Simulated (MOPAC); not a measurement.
**Single-point calculation, with input and output: CH$_{8}$OSi$_{2}$ (charge +1)**

- system: CH$_{8}$OSi$_{2}$, charge +1, multiplicity 2
- method: PM6-D3H4, unrestricted, dispersion D3H4 (MOPAC 23.2.5)

The geometry was optimised with PM6-D3H4.

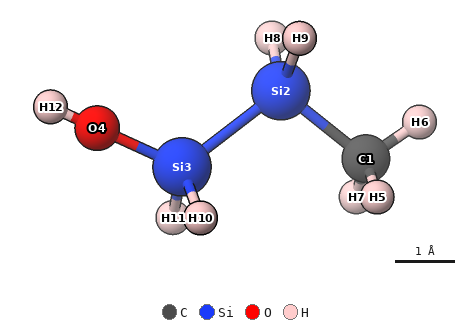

Fig. 1: The structure (ball-and-stick view, seen at a tilt; atoms are numbered from 1 in the order of the input).

Summary:

```tsv
quantity	value
outcome	converged
total energy	−24.328951 hartree
dispersion energy	−0.001346 hartree
heat of formation	110.38 kcal/mol
basis functions	34
⟨S²⟩	0.756
hardware	1 thread of Intel Xeon @ 2.90GHz (Ice Lake), 64 GiB of memory available, shared host
peak memory	0.073 GiB
```

Remarks:

MOPAC's energies along a path are heats of formation.

The input (run.mop):
```
PM6-D3H4 CHARGE=1 UHF 1SCF DISP AUX(PRECISION=6) T=10M THREADS=1
job CH8OSi2

C     -1.312787 +1     1.368875 +1    -0.270865 +1
Si    -0.345237 +1     0.184142 +1     0.814202 +1
Si     0.878539 +1    -0.940560 +1    -0.552128 +1
O      1.862344 +1    -2.075100 +1     0.038925 +1
H     -0.637325 +1     2.057968 +1    -0.834371 +1
H     -1.972878 +1     1.985703 +1     0.389284 +1
H     -1.958295 +1     0.824794 +1    -1.002938 +1
H     -1.307476 +1    -0.655179 +1     1.596146 +1
H      0.436553 +1     0.972815 +1     1.818483 +1
H      1.726416 +1     0.015267 +1    -1.299985 +1
H     -0.016624 +1    -1.611664 +1    -1.521720 +1
H      2.403900 +1    -2.699371 +1     0.362777 +1
```

Launched with:
```bash
mopac run.mop
```

What the program printed:
```
MOPAC v23.2.5
PM6-D3H4 CALCULATION RESULTS

 *  PM6-D3H4   - CORRECT DISPERSION AND HYDROGEN BOND TERMS USING THE D3H4 METHOD
 *  UHF        - UNRESTRICTED HARTREE-FOCK CALCULATION
 *
 *
 *
 *                 CHARGE ON SYSTEM = +1
 *
 *
 *
 *  1SCF       - DO 1 SCF AND THEN STOP
 *  THREADS=1  - MULTI-THREADING NOT USED
 *  AUX        - OUTPUT AUXILIARY INFORMATION
 *  DISP       - PRINT DISPERSION AND HYDROGEN BOND ENERGIES
PM6-D3H4 CHARGE=1 UHF 1SCF DISP AUX(PRECISION=6) T=10M THREADS=1
 job CH8OSi2

   ATOM   CHEMICAL          X               Y               Z
  NUMBER   SYMBOL      (ANGSTROMS)     (ANGSTROMS)     (ANGSTROMS)

     1       C         -1.31278700  *   1.36887500  *  -0.27086500  *
     2      Si         -0.34523700  *   0.18414200  *   0.81420200  *
     3      Si          0.87853900  *  -0.94056000  *  -0.55212800  *
     4       O          1.86234400  *  -2.07510000  *   0.03892500  *
     5       H         -0.63732500  *   2.05796800  *  -0.83437100  *
     6       H         -1.97287800  *   1.98570300  *   0.38928400  *
     7       H         -1.95829500  *   0.82479400  *  -1.00293800  *
     8       H         -1.30747600  *  -0.65517900  *   1.59614600  *
     9       H          0.43655300  *   0.97281500  *   1.81848300  *
    10       H          1.72641600  *   0.01526700  *  -1.29998500  *
    11       H         -0.01662400  *  -1.61166400  *  -1.52172000  *
    12       H          2.40390000  *  -2.69937100  *   0.36277700  *

          CARTESIAN COORDINATES

    NO.       ATOM           X           Y           Z

     1         C         -1.3128      1.3689     -0.2709
     2        Si         -0.3452      0.1841      0.8142
     3        Si          0.8785     -0.9406     -0.5521
     4         O          1.8623     -2.0751      0.0389
     5         H         -0.6373      2.0580     -0.8344
     6         H         -1.9729      1.9857      0.3893
     7         H         -1.9583      0.8248     -1.0029
     8         H         -1.3075     -0.6552      1.5961
     9         H          0.4366      0.9728      1.8185
    10         H          1.7264      0.0153     -1.3000
    11         H         -0.0166     -1.6117     -1.5217
    12         H          2.4039     -2.6994      0.3628

           Empirical Formula: C H8 O Si2  =    12 atoms

      MOLECULAR POINT GROUP   :   Cs

          UHF CALCULATION, NO. OF ALPHA ELECTRONS =   13
                           NO. OF BETA  ELECTRONS =   12

 -------------------------------------------------------------------------------
 PM6-D3H4 CHARGE=1 UHF 1SCF DISP AUX(PRECISION=6) T=10M THREADS=1
 job CH8OSi2

     1SCF WAS SPECIFIED, SO BFGS WAS NOT USED
     SCF FIELD WAS ACHIEVED

                              PM6-D3H4 CALCULATION

          FINAL HEAT OF FORMATION =        110.38087 KCAL/MOL =     461.83357 KJ/MOL

          TOTAL ENERGY            =     -15266.64734 KCAL/MOL = ELECTRONIC ENERGY + CORE-CORE REPULSION
          ENERGY OF ATOMS         =      15372.84226 KCAL/MOL
                              SUM =        106.19492 KCAL/MOL
          DISPERSION ENERGY       =         -0.84447 KCAL/MOL
          H - H CORRECTION ENERGY =          5.03042 KCAL/MOL
                              SUM =        110.38087 KCAL/MOL = FINAL HEAT OF FORMATION

          TOTAL ENERGY            =       -662.02449 EV
          ELECTRONIC ENERGY       =      -2038.32771 EV
          CORE-CORE REPULSION     =       1376.30322 EV
          COSMO AREA              =        136.88 SQUARE ANGSTROMS
          COSMO VOLUME            =        130.81 CUBIC ANGSTROMS

          IONIZATION POTENTIAL    =         13.631617 EV
          ALPHA SOMO LUMO (EV)    =        -13.632 -5.419
          BETA  SOMO LUMO (EV)    =        -14.998 -8.069
          NO. OF ALPHA ELECTRONS  =         13
          NO. OF BETA  ELECTRONS  =         12
          MOLECULAR WEIGHT        =         92.2446         POINT GROUP:  Cs

          MOLECULAR DIMENSIONS (Angstroms)

            Atom       Atom       Distance
            H    12    H     6     6.41146
            H    11    H     9     3.93753
            H     8    H    10     3.80223

          SCF CALCULATIONS        =          1

          WALL-CLOCK TIME         =      0.016 SECONDS
          COMPUTATION TIME        =      0.018 SECONDS

   ATOM   CHEMICAL          X               Y               Z
  NUMBER   SYMBOL      (ANGSTROMS)     (ANGSTROMS)     (ANGSTROMS)

     1       C         -1.31278700  *   1.36887500  *  -0.27086500  *
     2      Si         -0.34523700  *   0.18414200  *   0.81420200  *
     3      Si          0.87853900  *  -0.94056000  *  -0.55212800  *
     4       O          1.86234400  *  -2.07510000  *   0.03892500  *
     5       H         -0.63732500  *   2.05796800  *  -0.83437100  *
     6       H         -1.97287800  *   1.98570300  *   0.38928400  *
     7       H         -1.95829500  *   0.82479400  *  -1.00293800  *
     8       H         -1.30747600  *  -0.65517900  *   1.59614600  *
     9       H          0.43655300  *   0.97281500  *   1.81848300  *
    10       H          1.72641600  *   0.01526700  *  -1.29998500  *
    11       H         -0.01662400  *  -1.61166400  *  -1.52172000  *
    12       H          2.40390000  *  -2.69937100  *   0.36277700  *

                             CARTESIAN COORDINATES

   1    C       -1.312787000     1.368875000    -0.270865000
   2   Si       -0.345237000     0.184142000     0.814202000
   3   Si        0.878539000    -0.940560000    -0.552128000
   4    O        1.862344000    -2.075100000     0.038925000
   5    H       -0.637325000     2.057968000    -0.834371000
   6    H       -1.972878000     1.985703000     0.389284000
   7    H       -1.958295000     0.824794000    -1.002938000
   8    H       -1.307476000    -0.655179000     1.596146000
   9    H        0.436553000     0.972815000     1.818483000
  10    H        1.726416000     0.015267000    -1.299985000
  11    H       -0.016624000    -1.611664000    -1.521720000
  12    H        2.403900000    -2.699371000     0.362777000

           Empirical Formula: C H8 O Si2  =    12 atoms

      MOLECULAR POINT GROUP   :   Cs

          ALPHA EIGENVALUES
 -34.94614 -29.02455 -26.14920 -22.57924 -20.25288 -19.03198 -18.78382 -18.18545
 -17.83587 -16.15115 -15.55084 -15.54718 -13.63162  -5.41897  -5.22066  -4.25307
  -3.87373  -3.69105  -3.21003  -2.83534  -2.68266  -2.59250  -2.47901  -2.22921
  -1.34162  -1.21473  -0.12757  -0.12430   0.10228   0.12041   1.58398   1.58684
   1.97899   2.74735

           BETA EIGENVALUES
 -34.83904 -28.93730 -25.95200 -22.16565 -19.71659 -18.92633 -18.57902 -18.13529
 -17.62634 -15.72021 -15.28639 -14.99832  -8.06895  -5.27147  -5.03862  -4.16913
  -3.89706  -3.69399  -3.17982  -2.80081  -2.63742  -2.57245  -2.44285  -2.21350
  -1.10858  -0.93915   0.03142   0.09326   0.31840   0.39862   1.59187   1.61162
   2.01178   2.75590

              NET ATOMIC CHARGES AND DIPOLE CONTRIBUTIONS

  ATOM NO.   TYPE          CHARGE      No. of ELECS.   s-Pop       p-Pop       d-Pop
    1          C          -0.851983        4.8520     1.09807     3.75391
    2         Si           0.655318        3.3447     1.18230     1.63124     0.53114
    3         Si           0.667003        3.3330     1.12933     1.38084     0.82283
    4          O          -0.549117        6.5491     1.55758     4.99154
    5          H           0.222685        0.7773     0.77731
    6          H           0.244992        0.7550     0.75501
    7          H           0.222682        0.7773     0.77732
    8          H          -0.000676        1.0007     1.00068
    9          H          -0.000680        1.0007     1.00068
   10          H           0.006603        0.9934     0.99340
   11          H           0.006603        0.9934     0.99340
   12          H           0.376571        0.6234     0.62343
 DIPOLE           X         Y         Z       TOTAL
 POINT-CHG.     0.055    -0.144     0.628     0.646
 HYBRID         0.063    -0.064    -0.024     0.093
 SUM            0.118    -0.209     0.604     0.650

          ATOMIC ORBITAL ELECTRON POPULATIONS

     Atom    s        px        py        pz      x^2-y^2     xz        z^2       yz        xy
    1  C   1.09807   1.23992   1.25295   1.26104
    2 Si   1.18230   0.55718   0.54337   0.53069   0.01855   0.17079   0.02479   0.16607   0.15094
    3 Si   1.12933   0.49734   0.46624   0.41726   0.12446   0.23070   0.06329   0.20326   0.20112
    4  O   1.55758   1.65121   1.60066   1.73967
    5  H   0.77731
    6  H   0.75501
    7  H   0.77732
    8  H   1.00068
    9  H   1.00068
   10  H   0.99340
   11  H   0.99340
   12  H   0.62343

                    (SZ)    =    0.500000
                    (S**2)  =    0.755504

          ATOMIC ORBITAL SPIN POPULATIONS

    Atom   Total    s     px     py     pz   x^2-y^2  xz     z^2    yz     xy
         Atomic
    1  C  0.0531  0.003  0.022  0.026  0.002
    2 Si  0.2928  0.002  0.063  0.051  0.083 -0.001  0.025  0.001  0.023  0.046
    3 Si  0.2865 -0.002  0.010 -0.001  0.162 -0.004  0.043  0.001  0.035  0.044
    4  O  0.0289  0.003  0.006  0.004  0.016
    5  H -0.0021 -0.002
    6  H  0.0057  0.006
    7  H -0.0021 -0.002
    8  H  0.0690  0.069
    9  H  0.0690  0.069
   10  H  0.1001  0.100
   11  H  0.1001  0.100
   12  H -0.0011 -0.001

 *                    *
 * JOB ENDED NORMALLY *
 *                    *

 TOTAL JOB TIME:             0.02 SECONDS

 == MOPAC DONE ==
```
